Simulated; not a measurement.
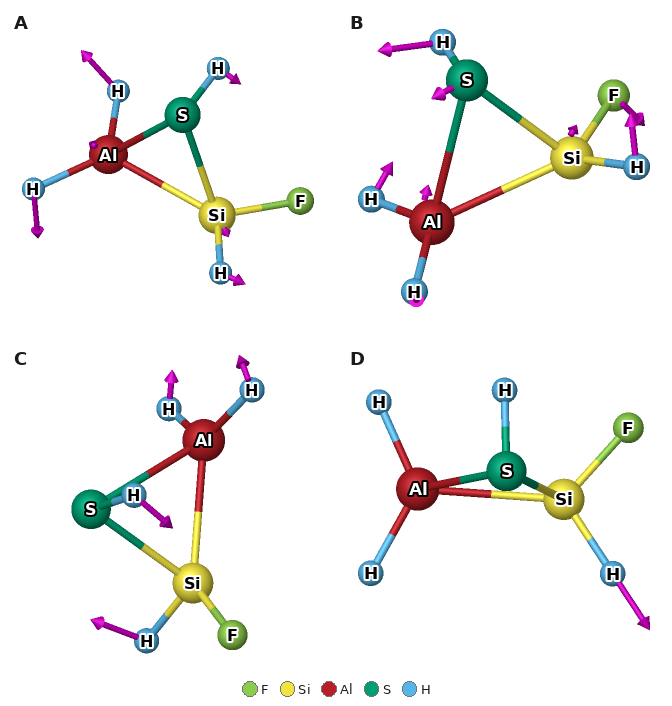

4 normal modes of one molecule or complex, as arrows. Harmonic vibrations computed with RKS PBE0-D4/def2-TZVP at a stationary point of the same level.

Question: Match the panels to the wavenumbers 190 cm⁻¹, 428 cm⁻¹, 741 cm⁻¹, 2201 cm⁻¹.

Answer: A: 428 cm⁻¹
B: 190 cm⁻¹
C: 741 cm⁻¹, angle bending
D: 2201 cm⁻¹, Si–H stretching

The PBE0-D4/def2-TZVP vibrational analysis behind this (8 atoms in its input) took 1.8 min (wall time) on 2 threads of Arm Neoverse V2. The host was shared, and the program was a development build.
